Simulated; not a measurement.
Geometry relaxation, with input and output: C2H6Al

- system: C2H6Al, multiplicity 2
- method: HF/STO-3G, UHF

The geometry comes from this level: PBE0-D4/def2-TZVP. Figures and captions count atoms from 1; the log counts them from 0 in places.

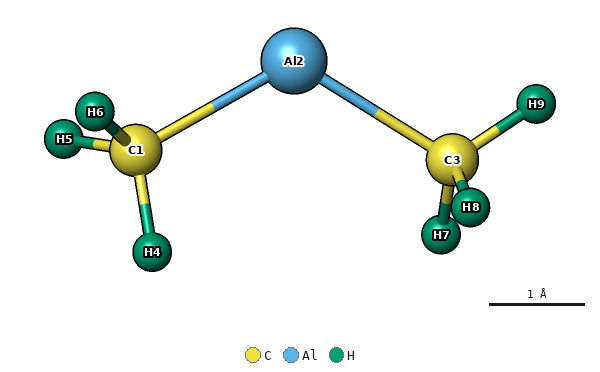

Figure 1. The structure as given in the input (ball-and-stick view, seen at a tilt; atoms are numbered from 1 in the order of the input). Sticks mark near contacts. Bond lengths as drawn: Al–C 1.97 Å and C–H 1.09 to 1.10 Å.

## Input
```yaml
crystal:
  periodic: [false, false, false]
  atoms:
    - {symbol: C, position_ang: [-0.810700, 1.130600, -0.941500]}
    - {symbol: Al, position_ang: [0.731000, 0.705500, 0.211900]}
    - {symbol: C, position_ang: [0.877300, -1.111400, 0.957800]}
    - {symbol: H, position_ang: [-1.467800, 0.264500, -1.069000]}
    - {symbol: H, position_ang: [-0.481900, 1.460900, -1.931900]}
    - {symbol: H, position_ang: [-1.401500, 1.950000, -0.519700]}
    - {symbol: H, position_ang: [0.915300, -1.838200, 0.137400]}
    - {symbol: H, position_ang: [-0.021800, -1.337900, 1.543500]}
    - {symbol: H, position_ang: [1.748700, -1.270300, 1.594400]}
basis:
  gaussian:
    orbitals: STO-3G
total_charge: 0
relax:
  f_tol: 0.002
hamiltonian:
  xc: hf
magnetization:
  spin_polarized: true
  initial_magnetization: 1
output: {orbitals: {seedname: orbitals}}
```

Machine: 1 thread of Arm Neoverse V2, 24 GiB of memory available, shared host.

Launched with:
```bash
dft run in.yaml --threads 1 --pin off --max-ram 3480MiB --events-out events.jsonl --progress --plain --runs-dir runs
```

## What the program printed
```
The last accepted step is kept in runs//last_step.txt (removed where the run ends without a failure and the disk answers)
Functional definition: HF
  name "HF"
  exchange = exact_x
  correlation = 0
341 factors; integrals over basis functions are off by at most 9.2e-6 eV
mean field evaluation 1: about -8632.4336 eV, gradient 9.8e0 eV
mean field evaluation 2: about -8632.4938 eV, gradient 9.7e0 eV
mean field evaluation 4: about -8633.6823 eV, gradient 1.3e0 eV
mean field evaluation 8: about -8633.7230 eV, gradient 1.2e-2 eV
mean field -8633.72299804 eV, -317.2834680304 hartree, gradient 2.0e-5 eV, S^2 0.753883; 0 other end points of the search recorded, 0 dependent functions left out
the calculation of the forces begins
reference -8633.72299804 eV, -317.2834680304 hartree; 16, 15 occupied and 9, 10 virtual orbitals, 341 factors
relax step   1: F+E_penalty+E_count = -8633.72299804 eV  Δ(F+E_penalty+E_count) = +0.000e0 eV  max|allowed force component| = 7.070e-1 eV/Å  Δτ_max = 0.0000 Å  (29 SCF iters, accepted)
these checks for a lower state are left out or cut short: starts, cluster_reference, orbital_swaps, neighbouring_geometries, increment
341 factors; integrals over basis functions are off by at most 1.3e-5 eV
mean field evaluation 16: about -8633.7932 eV, gradient 6.3e-5 eV
mean field -8633.79324730 eV, -317.2860496429 hartree, gradient 6.3e-5 eV, S^2 0.752493; 0 other end points of the search recorded, 0 dependent functions left out
the calculation of the forces begins
reference -8633.79324730 eV, -317.2860496429 hartree; 16, 15 occupied and 9, 10 virtual orbitals, 341 factors
relax step   2: F+E_penalty+E_count = -8633.79324730 eV  Δ(F+E_penalty+E_count) = -7.025e-2 eV  max|allowed force component| = 6.822e-1 eV/Å  Δτ_max = 0.1221 Å  (31 SCF iters, accepted)
these checks for a lower state are left out or cut short: starts, cluster_reference, orbital_swaps, neighbouring_geometries, increment
341 factors; integrals over basis functions are off by at most 1.1e-5 eV
mean field -8633.82691935 eV, -317.2872870681 hartree, gradient 6.3e-5 eV, S^2 0.752563; 0 other end points of the search recorded, 0 dependent functions left out
the calculation of the forces begins
reference -8633.82691935 eV, -317.2872870681 hartree; 16, 15 occupied and 9, 10 virtual orbitals, 341 factors
relax step   3: F+E_penalty+E_count = -8633.82691935 eV  Δ(F+E_penalty+E_count) = -3.367e-2 eV  max|allowed force component| = 1.270e-1 eV/Å  Δτ_max = 0.0461 Å  (24 SCF iters, accepted)
these checks for a lower state are left out or cut short: starts, cluster_reference, orbital_swaps, neighbouring_geometries, increment
341 factors; integrals over basis functions are off by at most 1.1e-5 eV
mean field -8633.82774911 eV, -317.2873175612 hartree, gradient 6.2e-5 eV, S^2 0.752483; 0 other end points of the search recorded, 0 dependent functions left out
the calculation of the forces begins
reference -8633.82774911 eV, -317.2873175612 hartree; 16, 15 occupied and 9, 10 virtual orbitals, 341 factors
relax step   4: F+E_penalty+E_count = -8633.82774911 eV  Δ(F+E_penalty+E_count) = -8.298e-4 eV  max|allowed force component| = 9.957e-3 eV/Å  Δτ_max = 0.0072 Å  (25 SCF iters, accepted)
these checks for a lower state are left out or cut short: starts, cluster_reference, orbital_swaps, neighbouring_geometries, increment
341 factors; integrals over basis functions are off by at most 1.1e-5 eV
mean field -8633.82775591 eV, -317.2873178111 hartree, gradient 6.2e-5 eV, S^2 0.752478; 0 other end points of the search recorded, 0 dependent functions left out
the calculation of the forces begins
reference -8633.82775591 eV, -317.2873178111 hartree; 16, 15 occupied and 9, 10 virtual orbitals, 341 factors
relax step   5: F+E_penalty+E_count = -8633.82775591 eV  Δ(F+E_penalty+E_count) = -6.798e-6 eV  max|allowed force component| = 2.485e-3 eV/Å  Δτ_max = 0.0016 Å  (27 SCF iters, accepted)
these checks for a lower state are left out or cut short: starts, cluster_reference, orbital_swaps, neighbouring_geometries, increment
341 factors; integrals over basis functions are off by at most 1.1e-5 eV
mean field evaluation 32: about -8633.7748 eV, gradient 1.3e-1 eV
mean field -8633.82775961 eV, -317.2873179472 hartree, gradient 6.2e-5 eV, S^2 0.752479; 0 other end points of the search recorded, 0 dependent functions left out
the calculation of the forces begins
reference -8633.82775961 eV, -317.2873179472 hartree; 16, 15 occupied and 9, 10 virtual orbitals, 341 factors
relax step   6: F+E_penalty+E_count = -8633.82775961 eV  Δ(F+E_penalty+E_count) = -3.704e-6 eV  max|allowed force component| = 1.188e-3 eV/Å  Δτ_max = 0.0031 Å  (25 SCF iters, accepted)
```

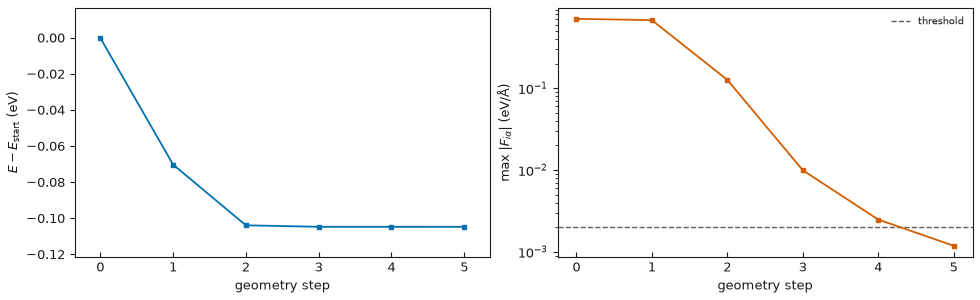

Figure 2. Progress of the relaxation, step by step (the first geometry is step 0 here and step 1 in the log).

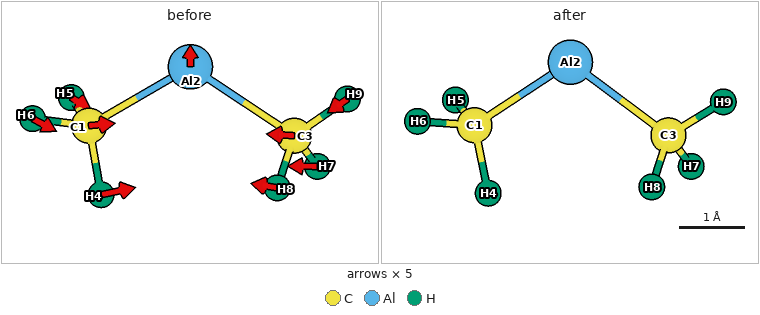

Figure 3. Before (left) and after (right) the relaxation, at one scale (ball-and-stick view, seen at a tilt). The red arrows give the displacements, magnified 5 times. Over 5 geometry steps the energy falls by 0.105 eV. The largest force component goes from 0.71 to 0.0012 eV/Å. The largest move after the best rigid fit is that of H4, 0.12 Å. Largest moves by element: H 0.12 Å, C 0.10 Å, Al 0.07 Å. Among the contacts that change: Al2–C3 1.969 → 1.927 Å, C3–H7 1.097 → 1.084 Å, C1–H4 1.095 → 1.083 Å. Among the angles that change: C1–Al2–C3 118.6° → 112.4°. (Atoms are counted from 1 in the order of the input.)

```
341 factors; integrals over basis functions are off by at most 1.1e-5 eV
mean field -8633.82775961 eV, -317.2873179472 hartree, gradient 6.2e-5 eV, S^2 0.752479; 1 other end points of the search recorded, 0 dependent functions left out
the calculation of the forces begins
reference -8633.82775961 eV, -317.2873179472 hartree; 16, 15 occupied and 9, 10 virtual orbitals, 341 factors
Total energy: -8633.82775961 eV, -317.2873179472 hartree
Atom 0 at    -0.757254     1.079248    -0.889609 Å, force     0.000125    -0.000490    -0.000508 eV/Å
Atom 1 at     0.782034     0.754668     0.225623 Å, force     0.000230     0.000534     0.000047 eV/Å
Atom 2 at     0.830561    -1.047465     0.905269 Å, force     0.000515     0.000312     0.001188 eV/Å
Atom 3 at    -1.387556     0.205594    -1.004317 Å, force    -0.000063    -0.000090    -0.000164 eV/Å
Atom 4 at    -0.475439     1.394871    -1.887663 Å, force    -0.000017     0.000296    -0.000051 eV/Å
Atom 5 at    -1.385518     1.867740    -0.491101 Å, force    -0.000311    -0.000055     0.000478 eV/Å
Atom 6 at     0.858331    -1.770307     0.097570 Å, force    -0.000246    -0.000647    -0.000476 eV/Å
Atom 7 at    -0.057547    -1.272590     1.485128 Å, force     0.000032     0.000522    -0.000312 eV/Å
Atom 8 at     1.680988    -1.258061     1.541999 Å, force    -0.000265    -0.000382    -0.000201 eV/Å
Dipole moment:     0.319971     0.321362     0.092090 e Å
```

## Trajectory as extended XYZ (Å, eV, eV/Å), 6 frames, from step=1 to step=6
```
9
Properties=species:S:1:pos:R:3:forces:R:3 step=1 energy=-8633.72300
C    -0.8107    1.1306   -0.9415    0.5001  -0.4280   0.4876
Al    0.7310    0.7055    0.2119   -0.1320  -0.1471  -0.0322
C     0.8773   -1.1114    0.9578   -0.7070   0.5289  -0.6582
H    -1.4678    0.2645   -1.0690    0.1334   0.5364  -0.1014
H    -0.4819    1.4609   -1.9319   -0.2243  -0.2263   0.3953
H    -1.4015    1.9500   -0.5197    0.1673  -0.4355  -0.2079
H     0.9153   -1.8382    0.1374    0.0483   0.1970   0.5488
H    -0.0218   -1.3379    1.5435    0.5494  -0.0692  -0.1963
H     1.7487   -1.2703    1.5944   -0.3352   0.0438  -0.2357
9
Properties=species:S:1:pos:R:3:forces:R:3 step=2 energy=-8633.79325
C    -0.7507    1.0601   -0.8771    0.2148   0.3989  -0.0026
Al    0.8146    0.7891    0.2362   -0.6710  -0.6822  -0.1913
C     0.8113   -1.0384    0.8884    0.3772   0.2205   0.1652
H    -1.3949    0.1968   -0.9982    0.1690  -0.0803   0.1380
H    -0.4656    1.3733   -1.8760   -0.0601   0.0237  -0.0028
H    -1.3740    1.8553   -0.4814   -0.0183   0.0014  -0.0583
H     0.8521   -1.7727    0.0905   -0.0081   0.1450  -0.0602
H    -0.0696   -1.2785    1.4748   -0.0128   0.1491  -0.0564
H     1.6653   -1.2313    1.5257    0.0092  -0.1761   0.0684
9
Properties=species:S:1:pos:R:3:forces:R:3 step=3 energy=-8633.82692
C    -0.7604    1.0816   -0.8913    0.0733   0.0327   0.0357
Al    0.7828    0.7571    0.2270   -0.1098  -0.1270  -0.0256
C     0.8315   -1.0514    0.9065    0.0291   0.0937  -0.0155
H    -1.3954    0.2110   -1.0047    0.0151  -0.0031   0.0108
H    -0.4762    1.3939   -1.8906   -0.0092  -0.0092   0.0267
H    -1.3852    1.8749   -0.4950    0.0159  -0.0229  -0.0110
H     0.8651   -1.7760    0.0999   -0.0028   0.0240   0.0051
H    -0.0562   -1.2810    1.4858    0.0097   0.0170  -0.0139
H     1.6826   -1.2564    1.5453   -0.0212  -0.0052  -0.0123
9
Properties=species:S:1:pos:R:3:forces:R:3 step=4 energy=-8633.82775
C    -0.7579    1.0799   -0.8893    0.0022   0.0023  -0.0003
Al    0.7809    0.7547    0.2266   -0.0009  -0.0030   0.0007
C     0.8308   -1.0482    0.9050    0.0100   0.0069   0.0040
H    -1.3901    0.2073   -1.0014   -0.0020  -0.0006  -0.0012
H    -0.4753    1.3918   -1.8884   -0.0011  -0.0014   0.0042
H    -1.3844    1.8712   -0.4932    0.0025  -0.0036  -0.0010
H     0.8619   -1.7706    0.0971   -0.0025  -0.0002  -0.0003
H    -0.0579   -1.2752    1.4832   -0.0015  -0.0007  -0.0014
H     1.6806   -1.2572    1.5434   -0.0067   0.0004  -0.0047
9
Properties=species:S:1:pos:R:3:forces:R:3 step=5 energy=-8633.82776
C    -0.7576    1.0795   -0.8892   -0.0002  -0.0009  -0.0008
Al    0.7812    0.7550    0.2267    0.0005   0.0010   0.0001
C     0.8307   -1.0477    0.9050    0.0025   0.0005   0.0016
H    -1.3892    0.2066   -1.0019   -0.0002  -0.0001  -0.0002
H    -0.4751    1.3922   -1.8880    0.0000   0.0003   0.0001
H    -1.3846    1.8699   -0.4927   -0.0001   0.0000   0.0005
H     0.8605   -1.7700    0.0969   -0.0009  -0.0002  -0.0006
H    -0.0579   -1.2741    1.4835   -0.0009  -0.0001  -0.0002
H     1.6806   -1.2577    1.5427   -0.0008  -0.0003  -0.0005
9
Properties=species:S:1:pos:R:3:forces:R:3 step=6 energy=-8633.82776
C    -0.7573    1.0792   -0.8896    0.0001  -0.0005  -0.0005
Al    0.7820    0.7547    0.2256    0.0002   0.0005   0.0000
C     0.8306   -1.0475    0.9053    0.0005   0.0003   0.0012
H    -1.3876    0.2056   -1.0043   -0.0001  -0.0001  -0.0002
H    -0.4754    1.3949   -1.8877    0.0000   0.0003  -0.0001
H    -1.3855    1.8677   -0.4911   -0.0003  -0.0001   0.0005
H     0.8583   -1.7703    0.0976   -0.0002  -0.0006  -0.0005
H    -0.0575   -1.2726    1.4851    0.0000   0.0005  -0.0003
H     1.6810   -1.2581    1.5420   -0.0003  -0.0004  -0.0002
```

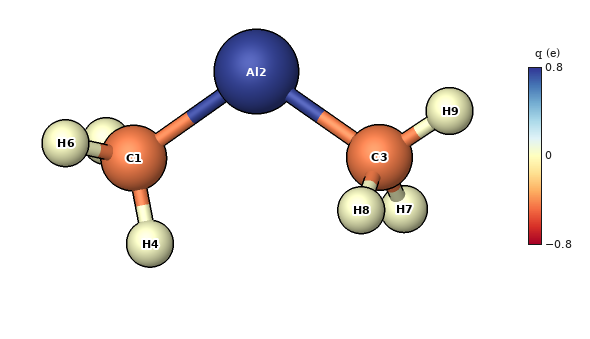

Figure 4. Mulliken charges, as the colour of each atom (ball-and-stick view, seen at a tilt; atoms are numbered from 1 in the order of the input; Mulliken charges depend strongly on the basis). By element: C −0.43, Al +0.76 and H +0.01 to +0.02 e.

## Summary

```json
{"quantity": "outcome", "value": "converged"}
{"quantity": "total energy", "value": "−317.287318 hartree"}
{"quantity": "basis functions", "value": "25"}
{"quantity": "largest force", "value": "0.001 eV/Å"}
{"quantity": "⟨S²⟩", "value": "0.752"}
{"quantity": "SCF solution under orbital rotations", "value": "stable"}
{"quantity": "HOMO (either spin)", "value": "−4.64 eV"}
{"quantity": "LUMO (either spin)", "value": "7.58 eV"}
{"quantity": "dipole moment", "value": "2.22 D"}
{"quantity": "wall time", "value": "2.1 s"}
{"quantity": "peak memory", "value": "0.086 GiB"}
```
